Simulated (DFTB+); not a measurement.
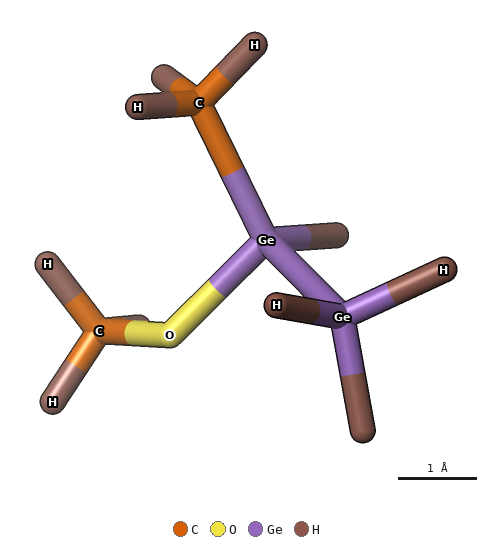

Figure 1. The structure as given in the input (stick view, seen at a tilt). Sticks mark near contacts. Bond lengths as drawn: C–Ge 1.99 Å, C–H 1.09 Å, C–O 1.41 Å, Ge–Ge 2.39 Å, Ge–H 1.50 to 1.54 Å and Ge–O 1.78 Å.

**Run report: C2H10Ge2O, energy and gradient calculation**

System: C2H10Ge2O, SMILES C[O][GeH]([CH3])[GeH3].
Method: GFN1-xTB, R-SCC, dispersion built in (DFTB+ 25.1).

The geometry comes from this level: GFN2-xTB.

The program's output:
```
|  DFTB+ development version (commit: a23bfb2)

Reading input file 'dftb_in.hsd'
Parser version: 14

--------------------------------------------------------------------------------

Processed input in HSD format written to 'dftb_pin.hsd'

Starting initialization...
--------------------------------------------------------------------------------
OpenMP threads:              1
Chosen random seed:          197383875
Current stacksize:           unlimited
Mode:                        Static calculation
Self consistent charges:     Yes
SCC-tolerance:                 0.100000E-04
Max. scc iterations:                    100
Shell resolved Hubbard:      Yes
Spin polarisation:           No
Nr. of up electrons:            16.000000
Nr. of down electrons:          16.000000
Periodic boundaries:         No
Electronic solver:           Relatively robust
Mixer:                       DIIS mixer
Mixing parameter:                  0.100000
Nr. of chrg. vectors to mix:              6
Max. SCC-cycles:                        100
tblite library version:      0.3.0
-> parametrization:          GFN1-xTB
-> repulsion:                Yes
-> dispersion:               Yes
-> halogen bonding:          Yes
-> electrostatics:           Yes
   -> isotropic:             Yes
   -> anisotropic:           No
   -> third-order:           Yes
Electronic temperature:              0.950045E-03 H      0.258520E-01 eV
Initial charges:             Set automatically (system chrg:   0.000E+00)
Included shells:             C:  s, p
                             O:  s, p
                            Ge:  s, p, d
                             H:  s, s2
Extra options:
                             Mulliken analysis
                             Force calculation
Force type                   original

--------------------------------------------------------------------------------

***  Geometry step: 0

 iSCC Total electronic   Diff electronic      SCC error
    1   -0.17317608E+02    0.00000000E+00    0.13600144E+01
    2   -0.41172026E+02   -0.17317608E+02    0.88975291E+01
    3   -0.12853195E+02   -0.23854418E+02    0.24815574E+01
    4   -0.26638608E+02    0.28318831E+02    0.74023905E+01
    5   -0.15953016E+02   -0.13785414E+02    0.21776766E+01
    6   -0.16438111E+02    0.10685592E+02    0.14979422E+01
    7   -0.17238222E+02   -0.48509452E+00    0.11940030E+01
    8   -0.17211091E+02   -0.80011098E+00    0.11373566E+01
    9   -0.37360038E+02    0.27131421E-01    0.76780761E+01
   10   -0.17323966E+02   -0.20148947E+02    0.10514283E+01
   11   -0.17155767E+02    0.20036072E+02    0.13248042E+01
   12   -0.17566040E+02    0.16819896E+00    0.78020240E+00
   13   -0.17741035E+02   -0.41027230E+00    0.52672710E+00
   14   -0.17676685E+02   -0.17499573E+00    0.57849815E+00
   15   -0.17755617E+02    0.64350614E-01    0.43616798E+00
   16   -0.17774593E+02   -0.78932263E-01    0.20202810E+00
   17   -0.17803288E+02   -0.18976140E-01    0.26317957E-01
   18   -0.17803499E+02   -0.28695436E-01    0.65336474E-02
   19   -0.17803501E+02   -0.21023725E-03    0.56059825E-02
   20   -0.17803522E+02   -0.19055756E-05    0.24066711E-02
   21   -0.17803526E+02   -0.21565790E-04    0.41867909E-03
   22   -0.17803526E+02   -0.34687057E-05    0.24428347E-03
   23   -0.17803526E+02   -0.18045411E-06    0.13711053E-03
   24   -0.17803526E+02   -0.11168275E-07    0.13128308E-04
   25   -0.17803526E+02   -0.21180099E-07    0.11297993E-04
   26   -0.17803526E+02    0.57685412E-10    0.31782320E-05

Total Energy:                      -17.6557865408 H         -480.4384 eV
Extrapolated to 0K:                -17.6557865408 H         -480.4384 eV
Total Mermin free energy:          -17.6557865408 H         -480.4384 eV
Force related energy:              -17.6557865408 H         -480.4384 eV

--------------------------------------------------------------------------------
--------------------------------------------------------------------------------
SCC                                    +       0.03 ( 73.2%)       0.04 ( 77.1%)
--------------------------------------------------------------------------------
Missing                                +       0.01 ( 26.8%)       0.01 ( 22.9%)
Total                                  =       0.04 (100.0%)       0.05 (100.0%)
--------------------------------------------------------------------------------
```

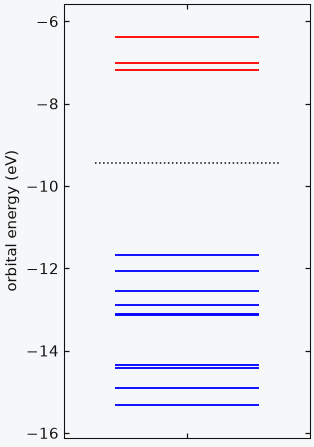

Figure 2. Orbital energies near the frontier; the dotted line parts filled from empty levels, and levels within 0.02 eV of each other stand side by side. Highest filled −11.68 eV, lowest empty −7.19 eV, 4.49 eV apart.

This output came from the following input.

Input file (dftb_in.hsd):
```
Geometry = GenFormat {
  <<< "start.gen"
}

Hamiltonian = xTB {
  Method = "GFN1-xTB"
  MaxSCCIterations = 100
  Mixer = DIIS {
    InitMixingParameter = 0.1
  }
}

Analysis = {
  PrintForces = Yes
}

Options = {
  WriteResultsTag = Yes
}

ParserOptions = {
  ParserVersion = 14
}
```

File start.gen:
```
15 C
C O Ge H
   1  1     -2.054550      0.817600      0.982110
   2  2     -1.035600      0.844720      0.013550
   3  3      0.585370      0.137320      0.213190
   4  1      0.414660     -1.790590      0.673950
   5  3      1.506510      0.695930     -1.915460
   6  4     -2.907800      1.360540      0.572390
   7  4     -1.738470      1.302300      1.910500
   8  4     -2.363210     -0.205800      1.211640
   9  4      1.224810      0.853610      1.414440
  10  4     -0.193410     -2.297640     -0.071770
  11  4     -0.053000     -1.917950      1.647220
  12  4      1.391000     -2.265260      0.701130
  13  4      2.999260      0.540080     -1.980760
  14  4      0.989630     -0.175780     -3.021170
  15  4      1.234800      2.100900     -2.350960
```

Launch command:
```bash
dftb+ > output.log
```

Summary:

- outcome: converged
- Mermin free energy: −17.655787 hartree
- basis functions: 50
- largest force: 0.853 eV/Å
- HOMO: −11.68 eV
- LUMO: −7.19 eV
- dipole moment: 3.03 D
- hardware: 1 thread of AMD EPYC (Zen 3), 24 GiB of memory available, shared host
- peak memory: 0.073 GiB

Notes:

Settings noted for this run: mixer_damping.

Time and hardware: the DFTB+ run behind this (15 atoms in its input) took 0.1 s on one thread of AMD EPYC 7B13 (Zen 3). The machine was shared with other jobs.
